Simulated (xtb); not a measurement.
# GFN2-xTB run of C3H9NOSi (SMILES O[SiH]1CCCN1)

Aim: the vertical ionisation energy of C3H9NOSi at GFN2-xTB, from 2 runs. 

The results are computed with xtb 6.7.1.

20 further runs of the same task are left out: 20 set aside as unsound or not needed.

## (1) The system as given

C3H9NOSi has 15 atoms, charge 0, and is taken as a singlet. SMILES: `O[SiH]1CCCN1`. The shape is that of a GFN2-xTB optimisation. This is one conformer, not always the lowest.

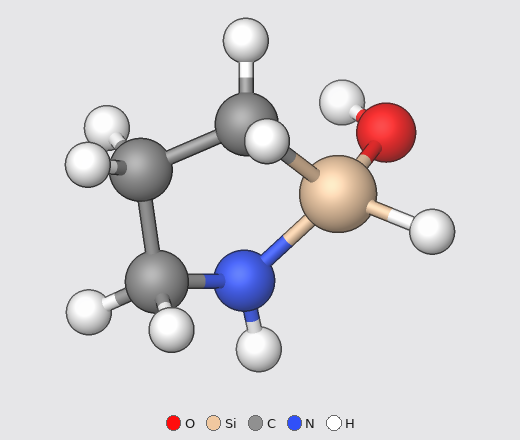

Viewed from a chosen angle; oxygen red, silicon light orange, carbon grey, nitrogen blue, hydrogen white.

## (2) Energy and forces at GFN2-xTB

The input, input.inp:

```
$chrg 0
$spin 0
$end
```

The input, coord:

```
$coord
     -0.890306669095     -1.858999177839      4.624481080400  o
     -0.358121997878      0.367003710664      2.571142467905  si
      2.442452118818      0.076420524480      0.332100469142  c
      1.248012927225     -0.520052629497     -2.233164950515  c
     -1.320105978880      0.793495999730     -2.325572558009  c
     -2.485084340189      0.317398399892      0.108167923374  n
     -1.170855409557     -3.556502361068      4.085739059531  h
     -0.269021411102      2.564093789460      4.229868471056  h
      3.826959964025     -1.353762001159      0.847372091543  h
      3.449392684324      1.868258835850      0.226408086991  h
      2.436348303435      0.071696209168     -3.810632730308  h
      0.940856842929     -2.554267213612     -2.384154067873  h
     -2.503339094553      0.025851453385     -3.838695163259  h
     -1.066296863081      2.826161008423     -2.674775048579  h
     -4.280909973682      0.933184554863      0.241714868601  h
$end
```

Command:

```console
$ xtb coord --input input.inp --gfn2 --grad > out.txt
```

The log of the run (excerpt; [...] marks lines left out):

```text
* xtb version 6.7.1
[...]
          :  # basis functions                  39          :
[...]
          :  # electrons                        36          :
[...]
          :  Hamiltonian                  GFN2-xTB          :
[...]
          :  net charge                          0          :
          :  unpaired electrons                  0          :
[...]
   *** convergence criteria satisfied after 12 iterations ***
[...]
         ::                     SUMMARY                     ::
         :::::::::::::::::::::::::::::::::::::::::::::::::::::
         :: total energy             -19.796623709379 Eh    ::
         :: gradient norm              0.000659846468 Eh/a0 ::
         :: HOMO-LUMO gap              5.978939872644 eV    ::
         ::.................................................::
         :: SCC energy               -20.021774441145 Eh    ::
         :: -> isotropic ES            0.049903586266 Eh    ::
         :: -> anisotropic ES          0.004965666425 Eh    ::
         :: -> anisotropic XC          0.006638612995 Eh    ::
         :: -> dispersion             -0.009846132821 Eh    ::
         :: repulsion energy           0.225150731766 Eh    ::
         :: add. restraining           0.000000000000 Eh    ::
         :: total charge               0.000000000000 e     ::
         :::::::::::::::::::::::::::::::::::::::::::::::::::::
[...]
        18        2.0000           -0.3626603              -9.8685 (HOMO)
        19                         -0.1429383              -3.8895 (LUMO)
[...]
     #   Z          covCN         q      C6AA      α(0)
     1   8 o        1.576    -0.483    22.574     6.411
     2  14 si       3.556     0.548    97.708    19.032
     3   6 c        3.705    -0.161    23.780     6.972
     4   6 c        3.868    -0.061    21.628     6.613
     5   6 c        3.843     0.015    20.289     6.407
     6   7 n        2.597    -0.333    28.569     7.938
     7   1 h        0.810     0.310     0.692     1.306
     8   1 h        0.920    -0.071     4.640     3.369
     9   1 h        0.925     0.014     2.825     2.628
    10   1 h        0.925     0.010     2.892     2.660
    11   1 h        0.924     0.022     2.705     2.572
    12   1 h        0.924     0.027     2.636     2.539
    13   1 h        0.924     0.022     2.708     2.574
    14   1 h        0.923     0.006     2.957     2.689
[...]
     #   Z sym  total        # sym  WBO       # sym  WBO       # sym  WBO
 ---------------------------------------------------------------------------
     1   8 o    2.164 --     2 si   1.152     7 h    0.883
     2  14 si   3.958 --     1 o    1.152     6 n    1.102     8 h    0.868
                             3 c    0.839
     3   6 c    3.976 --     4 c    1.026    10 h    0.993     9 h    0.990
                             2 si   0.839
     4   6 c    3.997 --     3 c    1.026     5 c    1.013    12 h    0.984
                            11 h    0.978
     5   6 c    3.985 --     6 n    1.031     4 c    1.013    14 h    0.976
                            13 h    0.974
     6   7 n    3.247 --     2 si   1.102     5 c    1.031    15 h    0.966
     7   1 h    0.904 --     1 o    0.883
     8   1 h    0.995 --     2 si   0.868
     9   1 h    1.000 --     3 c    0.990
[...]
molecular dipole:
                 x           y           z       tot (Debye)
 q only:       -0.242      -0.182      -0.044
   full:       -0.200      -0.206      -0.519       1.508
molecular quadrupole (traceless):
[...]
          | TOTAL ENERGY              -19.796623709379 Eh   |
          | GRADIENT NORM               0.000659846468 Eh/α |
          | HOMO-LUMO GAP               5.978939872644 eV   |
           -------------------------------------------------
[...]
```

Standard error:

```text
normal termination of xtb
```

It took 0.034 s on 1 thread of Intel Xeon Platinum 8375C at 2.90GHz (Ice Lake), shared host.

## (3) The doublet cation at the same level

The input, coord:

```
$coord angs
    -0.4711300    -0.9837400     2.4471700  O
    -0.1895100     0.1942100     1.3605900  Si
     1.2924900     0.0404400     0.1757400  C
     0.6604200    -0.2752000    -1.1817400  C
    -0.6985700     0.4199000    -1.2306400  C
    -1.3150500     0.1679600     0.0572400  N
    -0.6195900    -1.8820200     2.1620800  H
    -0.1423600     1.3568600     2.2383500  H
     2.0251400    -0.7163800     0.4484100  H
     1.8253400     0.9886400     0.1198100  H
     1.2892600     0.0379400    -2.0165000  H
     0.4978800    -1.3516600    -1.2616400  H
    -1.3247100     0.0136800    -2.0313500  H
    -0.5642600     1.4955400    -1.4154300  H
    -2.2653600     0.4938200     0.1279100  H
$end
```

Command:

```console
$ xtb coord -c 1 --uhf 1 --grad > xtb.out 2> xtb.err
```

The log of the run (excerpt; [...] marks lines left out):

```text
* xtb version 6.7.1
[...]
          :  # basis functions                  39          :
[...]
          :  # electrons                        35          :
[...]
          :  Hamiltonian                  GFN2-xTB          :
[...]
          :  net charge                          1          :
          :  unpaired electrons                  1          :
[...]
   *** convergence criteria satisfied after 16 iterations ***
[...]
         ::                     SUMMARY                     ::
         :::::::::::::::::::::::::::::::::::::::::::::::::::::
         :: total energy             -19.316491783363 Eh    ::
         :: gradient norm              0.068330461475 Eh/a0 ::
         :: HOMO-LUMO gap              6.527130459770 eV    ::
         ::.................................................::
         :: SCC energy               -19.541642515135 Eh    ::
         :: -> isotropic ES            0.120416281759 Eh    ::
         :: -> anisotropic ES         -0.006022211636 Eh    ::
         :: -> anisotropic XC          0.008615511299 Eh    ::
         :: -> dispersion             -0.008269215537 Eh    ::
         :: repulsion energy           0.225150731772 Eh    ::
         :: add. restraining           0.000000000000 Eh    ::
         :: total charge               1.000000000001 e     ::
         :::::::::::::::::::::::::::::::::::::::::::::::::::::
[...]
        18        1.3705           -0.5865573             -15.9610 (HOMO)
        19                         -0.3466897              -9.4339 (LUMO)
[...]
molecular dipole:
                 x           y           z       tot (Debye)
 q only:       -0.438       0.142       0.235
   full:       -0.478       0.214      -0.205       1.430
molecular quadrupole (traceless):
[...]
          | TOTAL ENERGY              -19.316491783363 Eh   |
          | GRADIENT NORM               0.068330461475 Eh/α |
          | HOMO-LUMO GAP               6.527130459770 eV   |
           -------------------------------------------------
[...]
```

Standard error:

```text
normal termination of xtb
```

Run time: 0.034 s. Hardware: 1 thread of Intel Xeon Platinum 8375C at 2.90GHz (Ice Lake), shared host.

## (4) Summary of results

Level: GFN2-xTB.

| quantity | value |
| --- | --- |
| singlet C3H9NOSi: total energy | -19.79662 Eh |
| singlet C3H9NOSi: dipole moment | 1.51 D |
| singlet C3H9NOSi: HOMO energy | -9.87 eV |
| singlet C3H9NOSi: LUMO energy | -3.89 eV |
| singlet C3H9NOSi: HOMO–LUMO gap | 5.98 eV |
| singlet C3H9NOSi: dispersion energy | -25.85 kJ/mol |
| singlet C3H9NOSi: largest force on an atom | 0.019 eV/Å |
| singlet C3H9NOSi: mean polarisability (D4 model) | 75.6 bohr³ |
| doublet cation: total energy | -19.31649 Eh |
| doublet cation: HOMO energy (partly filled) | -15.96 eV |
| doublet cation: LUMO energy | -9.43 eV |
| doublet cation: dispersion energy | -21.71 kJ/mol |
| doublet cation: largest force on an atom | 2.291 eV/Å |
| doublet cation: mean polarisability (D4 model) | 70.2 bohr³ |
| vertical ionisation energy (to the doublet cation) | 13.065 eV |

The vertical ionisation energy comes to 13.07 eV (1261 kJ/mol). xTB total energies overstate such differences by several eV unless an empirical shift is taken off; none is applied here.
